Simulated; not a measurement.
# Strength of the Si–H bond: C2H2F2Si → C2HF2Si + H

Species: C2H2F2Si `C#C[SiH](F)F`, singlet; C2HF2Si `C#C[Si](F)F`, doublet; H atom, doublet. 

Shapes, held fixed at every level: PBE0-D4/def2-TZVP. Programs: an electronic-structure code. The zero-point and thermal change to 298 K, harmonic and unscaled (PBE0-D4/def2-TZVP), is -18.7 kJ/mol.

```json
{"level": "HF/def2-SVP", "kind": "Hartree–Fock", "ΔH(298 K) (kJ/mol)": "+332.2", "less CCSD(T)/CBS estimate": "-84.5"}
{"level": "HF/def2-TZVPP", "kind": "Hartree–Fock", "ΔH(298 K) (kJ/mol)": "+328.7", "less CCSD(T)/CBS estimate": "-88.0"}
{"level": "PBE-D4/def2-TZVPP", "kind": "GGA", "ΔH(298 K) (kJ/mol)": "+380.0", "less CCSD(T)/CBS estimate": "-36.7"}
{"level": "B3LYP-D4/def2-TZVPP", "kind": "global hybrid", "ΔH(298 K) (kJ/mol)": "+402.4", "less CCSD(T)/CBS estimate": "-14.3"}
{"level": "BHLYP-D4/def2-TZVPP", "kind": "global hybrid", "ΔH(298 K) (kJ/mol)": "+408.7", "less CCSD(T)/CBS estimate": "-8.0"}
{"level": "B2PLYP/def2-TZVPP", "kind": "double hybrid", "ΔH(298 K) (kJ/mol)": "+403.4", "less CCSD(T)/CBS estimate": "-13.3"}
{"level": "CCSD(T)/def2-TZVPP", "kind": "coupled cluster or CI", "ΔH(298 K) (kJ/mol)": "+410.1", "less CCSD(T)/CBS estimate": "-6.6"}
{"level": "CCSD(T)/CBS estimate", "kind": "coupled cluster or CI", "ΔH(298 K) (kJ/mol)": "+416.7", "less CCSD(T)/CBS estimate": "0.0"}
```

The highest level, CCSD(T)/CBS estimate, gives ΔH(298 K) = +416.7 kJ/mol; the levels span +328.7 to +416.7. The column of differences is taken from that level and isn't an error. Hartree–Fock misses the correlation of the pair that is broken and comes out low. No measured value is set beside it here. Open shells run unrestricted unless RO is named. The CBS estimate extrapolates MP2 from def2-TZVPP and def2-QZVPP and adds CCSD(T) − MP2 in the triple-zeta set, cores frozen.

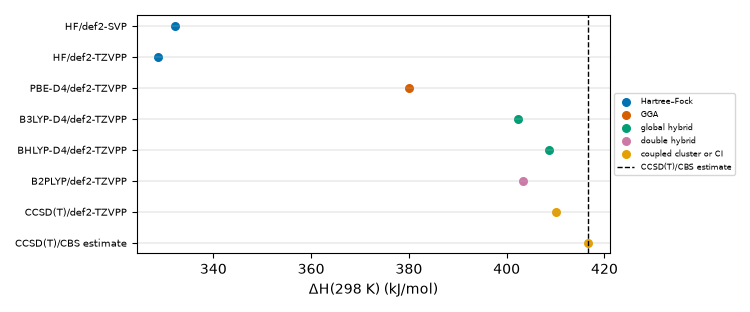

The values of the table, level by level.

Time and hardware: 20 of the runs behind this (inputs of 6 to 12 atoms) took 1.9 s to 3.5 min of wall time each (median 3.8 s), on 2 to 4 threads of Arm Neoverse V1 or Intel Xeon Platinum 8488C (where recorded). Among them: PBE-D4/def2-TZVPP single point (3 runs), 2.1 to 3 s each; CCSD(T)/def2-TZVPP single point (3 runs), 29 s to 3.5 min each. Launch command of the longest: `dft run in.yaml --threads 4 --pin off --events-out ev --progress --plain --max-ram 10444MiB`. Each time covers all that its run computed. Some hosts were shared, so the times are rough. The program was a development build.
